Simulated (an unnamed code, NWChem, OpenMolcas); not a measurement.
**Errors in the atomisation enthalpy at 298 K**

10 molecules; the atomisation enthalpy at 298 K in kJ/mol, computed less measured. Shapes, held fixed at every level: PBE0-D4/def2-TZVP. Flexible molecules stand in one conformer, not always the lowest. Thermal terms are harmonic and unscaled (PBE0-D4/def2-TZVP); the spin-orbit lowering of the free atoms is taken from their spectra. Programs: unnamed code, NWChem 7.3.0, OpenMolcas 26.06. A level may come from different programs for different species; with the same settings they agree closely. Measured values: Active Thermochemical Tables, CRC Handbook of Chemistry and Physics, NIST-JANAF tables.

Levels: A = HF/STO-3G; B = HF/cc-pVDZ; C = MP2/cc-pVDZ; D = CCSD/cc-pVDZ.

```
                            molecule  from tabulated heats     A      B     C     D
         BBr2F (dibromofluoroborane)                  1388  -166   -406   -48  -153
CBr2ClF (dibromochlorofluoromethane)                  1329  -486   -661  -109  -237
       SiCl4 (silicon tetrachloride)                  1598  -342   -530  -169  -279
           C2H3F3 (SMILES CC(F)(F)F)                  3070  -741   -963  -161  -287
             CH6N2 (methylhydrazine)                  2875  -717  -1067  -286  -325
          C2H6S2 (1,2-ethanedithiol)                  3305  -342  -1019  -265  -324
               C3H6O (allyl alcohol)                  3832  -640  -1145  -256  -349
                     C4H6 (2-butyne)                  4030  -417  -1111  -245  -358
           C3H8O2 (dimethoxymethane)                  4742  -741  -1473  -321  -427
           C4H8O (ethyl vinyl ether)                  5002  -655  -1452  -322  -438
```

(1) Sum up the errors.

Results:

(1) 
```csv
level,kind,mean error,mean absolute error,worst case
HF/STO-3G,Hartree–Fock,-524.7,524.7,C2H3F3
HF/cc-pVDZ,Hartree–Fock,-982.7,982.7,C3H8O2
MP2/cc-pVDZ,perturbation theory,-218.2,218.2,C4H8O
CCSD/cc-pVDZ,coupled cluster or CI,-317.7,317.7,C4H8O
```

On this set MP2/cc-pVDZ has the smallest mean absolute error and HF/cc-pVDZ the largest. HF/STO-3G is too low in 10 of 10; HF/cc-pVDZ is too low in 10 of 10; MP2/cc-pVDZ is too low in 10 of 10; CCSD/cc-pVDZ is too low in 10 of 10. The heats of C2H3F3 come from older tables and can be uncertain by 10 kJ/mol or more. The molecules' own spin-orbit binding is left out, so errors for heavy halides read too negative. Heats of the atoms come from ATcT where it has them, that of boron, 570 kJ/mol, from recent work. The levels differ in basis as well as in method. The tabulated value of BBr2F is in doubt (older tables, estimates, or at odds with other calculations) and kept here. Over the 9 molecules whose values aren't doubted the mean absolute errors are A 564.6; B 1046.8; C 237.1; D 336.0. For HF/cc-pVDZ and CCSD/cc-pVDZ the error tends to grow with the atomisation enthalpy. Hartree–Fock lacks correlation and underbinds. Correlated wave functions converge slowly with the basis. CCSD also lacks the triples, which bind further. Relativity is left out for Br. Outer-core shells of Br are correlated, in sets that cover them unevenly. The set is small.

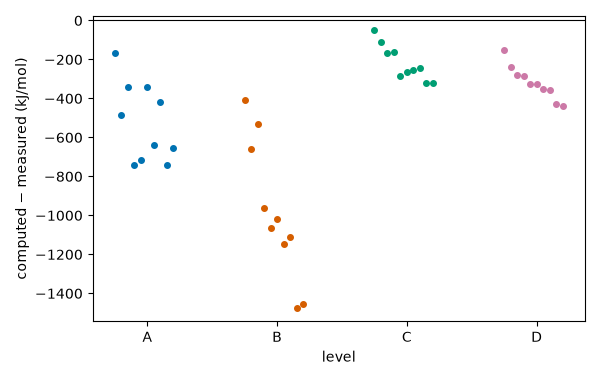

Errors of each level, one point a molecule.

Timing: PBE0-D4/def2-TZVP vibrational analysis in the unnamed code (8 runs, 4 to 13 atoms), 14 s to 2.7 min each on 2 to 4 threads. Some hosts were shared with other jobs. The unnamed code was a development build.
